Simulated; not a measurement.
# Layer-resolved density of states of 1T-HfS₂ under 1T-MnSeTe

The density of states of 1T-HfS₂ under 1T-MnSeTe, projected onto the atoms of each layer (PBE-D3(BJ), 18 × 18 k-points in the plane). Symbols along the top name the layers, the dashed line is the Fermi level. The brightest or darkest 1 % of values share one colour.

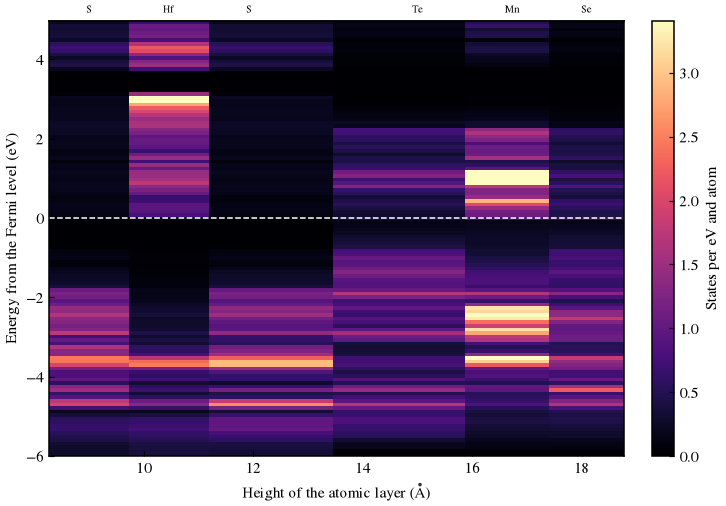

Within 1 eV of the Fermi level the Mn layer at 16.7 Å has the most states, 1.20 per eV and atom, and the S layer at 11.9 Å the fewest, 0.08. Spin–orbit coupling is left out. Both sheets share one cell in the plane, so at least one of them is strained.

Unless a measurement is named, the values are calculated.

The run (SCF, bands and DOS, PBE-D3(BJ), spin-polarised, HfMnTeSeS2, 6 atoms, k-mesh 18×18×1, cutoff 420 eV) took 76 s on 4 threads of Arm Neoverse V2, shared host.
